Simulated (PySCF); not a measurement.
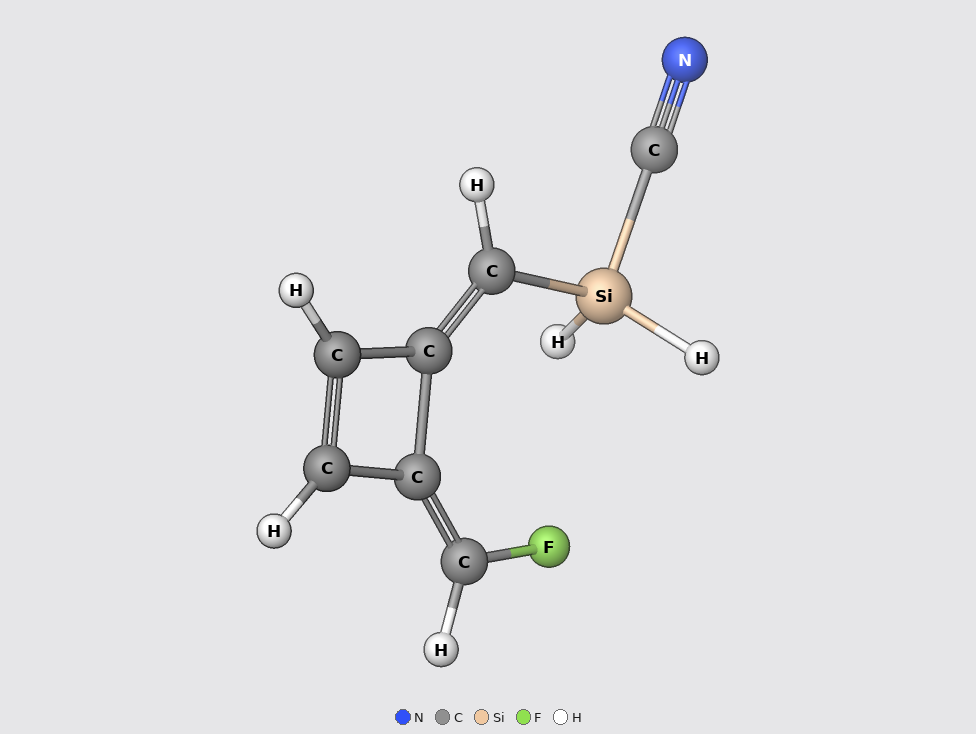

The computed structure is the end point of a GFN2-xTB optimisation. No frequency run is at hand to confirm it as a minimum. Method: PBE0/pcSseg-1, gas phase (PySCF 2.14.0).

What does the calculation give?

The species is C₇H₆FNSi (`N#C[SiH2]/C=C1C=CC/1=C/F`).
- dipole moment: 6.12 D
- HOMO energy (Kohn–Sham orbital): −7.25 eV
- LUMO energy (Kohn–Sham orbital): −1.72 eV
- HOMO–LUMO gap: 5.53 eV

The geometry is semi-empirical. Around Si such bond lengths and angles can be off by a tenth of an ångström or more and by several degrees, and values that hang on the shape move with them.

The PBE0/pcSseg-1 NMR shielding run behind this (16 atoms in its input) took 70 s of wall time on one thread of Arm Neoverse N1, with a peak memory of 0.86 GiB. The host was shared with other jobs, which can slow a run.
